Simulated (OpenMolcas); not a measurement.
# C8H18N2 (diazene, dibutyl): a chain of runs

We compute the energy (singlet C8H18N2, HF/ANO-RCC-MB), then the vertical excitations (singlet C8H18N2, CASSCF(4,4)/ANO-RCC-VDZ), then the excited states (singlet C8H18N2, CASPT2(4,4)/ANO-RCC-VDZ), then the energy (doublet [C8H18N2]+, CASPT2(3,4)/ANO-RCC-VDZ) of C8H18N2. 

The results are computed with OpenMolcas 26.06.

### Step 1. The molecule

C8H18N2: 28 atoms, total charge 0, spin state singlet. As SMILES, `CCCC/N=N/CCCC`. Geometry: relaxed at GFN2-xTB. This is one conformer, not always the lowest.

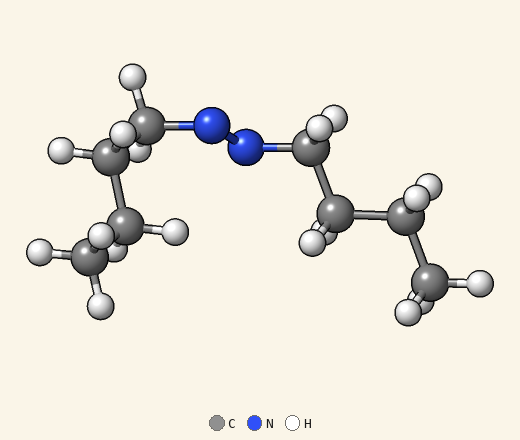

The structure, seen from a chosen angle (carbon grey, nitrogen blue, hydrogen white).

### Step 2. A single-point energy at HF/ANO-RCC-MB (DKH2) (run 1)

struct.xyz

```xyz
28

C     -2.159240    -3.365300     0.316340
C     -1.891080    -1.949080    -0.175970
C     -2.947050    -0.967650     0.326360
C     -2.681190     0.456220    -0.168220
N     -1.485900     0.960450     0.446860
N     -0.639120     1.410460    -0.346450
C      0.561900     1.898670     0.270070
C      1.765320     1.171880    -0.334990
C      3.085490     1.728260     0.189240
C      4.279390     1.005470    -0.422440
H     -3.129570    -3.713250    -0.031940
H     -2.154350    -3.398080     1.403670
H     -1.397400    -4.048610    -0.051370
H     -0.908780    -1.621310     0.170720
H     -1.877860    -1.937510    -1.268430
H     -3.934740    -1.281070    -0.017870
H     -2.949120    -0.962110     1.417830
H     -2.617690     0.491710    -1.265010
H     -3.496590     1.106310     0.166290
H      0.629240     2.963760     0.024320
H      0.535500     1.779520     1.362580
H      1.722690     1.272510    -1.421090
H      1.694310     0.108510    -0.094810
H      3.147140     2.793820    -0.043570
H      3.114870     1.624350     1.276360
H      4.280350     1.119360    -1.504230
H      5.211120     1.409440    -0.033500
H      4.242350    -0.056720    -0.190760
```

step1.input

```
* C8H18N2 Hartree-Fock

&GATEWAY
  Coord=struct.xyz
  Basis=ANO-RCC-MB
  Group=NoSym

&SEWARD

&SCF
  PrOrbitals=0
```

Launch:

```console
$ export MOLCAS_MEM=1860
$ pymolcas step1.input > step1.log
```

The log of the run, shortened:

```text
--- Start Module: gateway ---
[...]
--- Stop Module: gateway /rc=_RC_ALL_IS_WELL_ ---
--- Start Module: seward ---
[...]
      Basis functions           68
--- Stop Module: seward /rc=_RC_ALL_IS_WELL_ ---
[...]
--- Start Module: scf ---
[...]
       Convergence after  12 Iterations
[...]
::    Total SCF energy                               -421.9394564945
[...]
      Total spin, S                                     0.0000000000
[...]
      Total electronic charge=   80.000000
      Total            charge=   -0.000000
[...]
      Dipole Moment (debye):
      Origin of the operator (angstrom)=   -0.1932    0.2151    0.0092
                   X=  1.2409E-01               Y= -7.9912E-02               Z=  8.2721E-04           Total=  1.4760E-01
      Quadrupole Moment (debye*angstrom):
[...]
--- Stop Module: scf /rc=_RC_ALL_IS_WELL_ ---
[...]
```

Run time: 29 s. Hardware: 1 thread of Arm Neoverse V1, shared host; peak memory 0.43 GiB.

### Step 3. The excited states at CASSCF(4,4)/ANO-RCC-VDZ (DKH2, RICD fitting, 3 states averaged) (run 2)

struct.xyz is that of step 2.

step2.inp

```
&gateway
 coord
 struct.xyz
 basis
 ANO-RCC-MB
 group
 NoSym

&seward

&rasscf
 fileorb
 $CurrDir/step1.ScfOrb
 spin
 1
 nactel
 4 0 0
 inactive
 38
 ras2
 4
 ciroot
 3 3 1
 orblisting
 Nothing
>>> COPY $Project.RunFile RUNFIL1
>>> COPY $Project.RasOrb INPORB

&gateway
 coord
 struct.xyz
 basis
 ANO-RCC-VDZ
 group
 NoSym
 ricd

&seward
>>> COPY $Project.RunFile RUNFIL2

&expbas

&rasscf
 fileorb
 $Project.ExpOrb
 spin
 1
 nactel
 4 0 0
 inactive
 38
 ras2
 4
 ciroot
 3 3 1
 orblisting
 Nothing
```

Launch:

```console
$ export MOLCAS_MEM=1860
$ pymolcas step2.inp > step2.log
```

The log of the run, shortened:

```text
--- Start Module: gateway ---
[...]
--- Stop Module: gateway /rc=_RC_ALL_IS_WELL_ ---
[...]
      Basis functions           68
[...]
      Number of active orbitals                  4
[...]
      Spin quantum number                      0.0
[...]
      Active orbitals                            4
[...]
      Number of CSFs                            20
[...]
      Number of root(s) required                 3
[...]
      Convergence after 26 iterations
[...]
      printout of CI-coefficients larger than  0.05 for root  1
      energy=    -421.943803
      conf/sym  1111     Coeff  Weight
             1  2200  -0.99655 0.99311
             6  2020   0.06006 0.00361
[...]
      Natural orbitals and occupation numbers for root  1
      sym 1:   1.996669   1.990787   0.010228   0.002315
      Natural orbitals and occupation numbers for root  2
      sym 1:   1.991305   0.994316   1.005716   0.008663
      Natural orbitals and occupation numbers for root  3
      sym 1:   1.767431   0.236471   1.993494   0.002605
      ************************************************************************************************************************
      *                                                    Final results                                                     *
[...]
::    RASSCF root number  1 Total energy:   -421.94380292
::    RASSCF root number  2 Total energy:   -421.83012603
::    RASSCF root number  3 Total energy:   -421.73462645
[...]
      Basis functions          126
[...]
--- Start Module: expbas ---
[...]
--- Start Module: rasscf ---
[...]
      Convergence after 33 iterations
[...]
      Natural orbitals and occupation numbers for root  1
      sym 1:   1.996084   1.985317   0.008130   0.010470
      Natural orbitals and occupation numbers for root  2
      sym 1:   1.989178   1.010613   0.991027   0.009182
      Natural orbitals and occupation numbers for root  3
      sym 1:   1.782328   0.219951   1.997127   0.000594
      ************************************************************************************************************************
      *                                                    Final results                                                     *
[...]
::    RASSCF root number  1 Total energy:   -422.35096173
::    RASSCF root number  2 Total energy:   -422.22278287
::    RASSCF root number  3 Total energy:   -422.11920209
[...]
      Total electronic charge=   80.000000
      Total            charge=   -0.000000
[...]
```

Wall time 58 s (1 thread of Arm Neoverse V1, shared host); peak memory 0.43 GiB.

The roots found:

```tsv
excited state	energy (eV)
1	3.488
2	6.306
```

Run 3 isn't shown in full; the table further down has it.

### Step 4. The doublet cation: the energy at CASPT2(3,4)/ANO-RCC-VDZ (DKH2, RICD fitting, ipea shift 0.25 Eh, pt2 variant SS) (run 4)

step4.inp

```
&gateway
  coord
  28
  angstrom
  C       -2.159240      -3.365300       0.316340
  C       -1.891080      -1.949080      -0.175970
  C       -2.947050      -0.967650       0.326360
  C       -2.681190       0.456220      -0.168220
  N       -1.485900       0.960450       0.446860
  N       -0.639120       1.410460      -0.346450
  C        0.561900       1.898670       0.270070
  C        1.765320       1.171880      -0.334990
  C        3.085490       1.728260       0.189240
  C        4.279390       1.005470      -0.422440
  H       -3.129570      -3.713250      -0.031940
  H       -2.154350      -3.398080       1.403670
  H       -1.397400      -4.048610      -0.051370
  H       -0.908780      -1.621310       0.170720
  H       -1.877860      -1.937510      -1.268430
  H       -3.934740      -1.281070      -0.017870
  H       -2.949120      -0.962110       1.417830
  H       -2.617690       0.491710      -1.265010
  H       -3.496590       1.106310       0.166290
  H        0.629240       2.963760       0.024320
  H        0.535500       1.779520       1.362580
  H        1.722690       1.272510      -1.421090
  H        1.694310       0.108510      -0.094810
  H        3.147140       2.793820      -0.043570
  H        3.114870       1.624350       1.276360
  H        4.280350       1.119360      -1.504230
  H        5.211120       1.409440      -0.033500
  H        4.242350      -0.056720      -0.190760
  basis=ANO-RCC-VDZ
  group=NoSym
  ricd

&seward

&rasscf
  fileorb=$CurrDir/step2.RasOrb
  spin=2
  nactel=3 0 0
  inactive=38
  ras2=4
  orblisting=Nothing

&caspt2
  imaginary=0.2

&rassi
  nrofjobiphs=1 all
  iphnames
  JOBMIX
  ejob
```

Launch:

```console
$ export MOLCAS_MEM=1860
$ pymolcas step4.inp > step4.log
```

The log of the run, shortened:

```text
--- Start Module: gateway ---
[...]
--- Stop Module: gateway /rc=_RC_ALL_IS_WELL_ ---
[...]
      Basis functions          126
[...]
      Number of active orbitals                  4
[...]
      Spin quantum number                      0.5
[...]
      Active orbitals                            4
[...]
      Number of CSFs                            20
[...]
      Number of root(s) required                 1
[...]
      Convergence after 82 iterations
[...]
      printout of CI-coefficients larger than  0.05 for root  1
      energy=    -422.085892
      conf/sym  1111     Coeff  Weight
             1  2u00  -0.96864 0.93827
            12  u0du   0.06154 0.00379
            15  0u20  -0.24056 0.05787
      Natural orbitals and occupation numbers for root  1
      sym 1:   1.880352   0.996200   0.119563   0.003886
      ************************************************************************************************************************
      *                                                    Final results                                                     *
[...]
::    RASSCF root number  1 Total energy:   -422.08589218
[...]
      Total electronic charge=   79.000000
      Total            charge=    1.000000
[...]
      Dipole Moment (debye):
      Origin of the operator (angstrom)=   -0.1932    0.2151    0.0092
                   X= -2.9606E+00               Y=  3.0116E+00               Z=  1.5798E-01           Total=  4.2261E+00
      Center of Charge (angstrom)
[...]
--- Start Module: caspt2 ---
[...]
      E2 (Variational):          -0.9148243751
      Total energy:            -423.0007165499
[...]
      Reference weight:           0.74204
[...]
::    CASPT2 Root  1     Total energy:   -423.00071655
[...]
--- Stop Module: caspt2 /rc=_RC_ALL_IS_WELL_ ---
[...]
--- Start Module: rassi ---
[...]
 ###    WARNING: EJOB used when HEFF is available, possible                  ###
 ###    extra interaction between states is ignored!                         ###
 ###############################################################################
[...]
::    RASSI State    1     Total energy:    -423.00071654986192
[...]
  SPIN-FREE ENERGIES:
  (Shifted by EMIN (a.u.) =       -423.0007165499)
 SF State       Relative EMIN(au)   Rel lowest level(eV)    D:o, cm**(-1)
     1             0.0000000000        0.0000000000              0.0000
[...]
--- Stop Module: rassi /rc=_RC_ALL_IS_WELL_ ---
[...]
```

Wall time 55 s (1 thread of Arm Neoverse V1, shared host); peak memory 0.095 GiB.

### Step 5. The series

```tsv
run	level	integral approximation	task	partner	energy (Eh)	dipole moment (D) of the reference	wall time
1	HF/ANO-RCC-MB (DKH2)	none	energy	base	-421.939456	0.15	29 s
2	CASSCF(4,4)/ANO-RCC-VDZ (DKH2, RICD fitting, 3 states averaged)	RICD	excited	base	-422.350962	0.30	58 s
3	CASPT2(4,4)/ANO-RCC-VDZ (DKH2, RICD fitting, ipea shift 0.25 Eh, pt2 variant MS, 3 states averaged)	RICD	excited	base	-423.300298	0.30	32 s
4	CASPT2(3,4)/ANO-RCC-VDZ (DKH2, RICD fitting, ipea shift 0.25 Eh, pt2 variant SS)	RICD	energy	cation	–	–	55 s
```

### Step 6. Outcome

| quantity | value |
| --- | --- |
| run 3, CASPT2(4,4)/ANO-RCC-VDZ: energy of the lowest of 3 roots | -423.30030 Eh |
| run 3, CASPT2(4,4)/ANO-RCC-VDZ: dipole moment (CASSCF density) | 0.30 D |
| run 3, CASPT2(4,4)/ANO-RCC-VDZ: lowest excitation energy within this active space | 3.32 eV |

What this shows: In run 1 the basis is minimal, so the values are rough. All runs together took 2.9 min, the longest 58 s. 1 of the 4 runs ended normally but are set aside, since settings or state are in doubt.
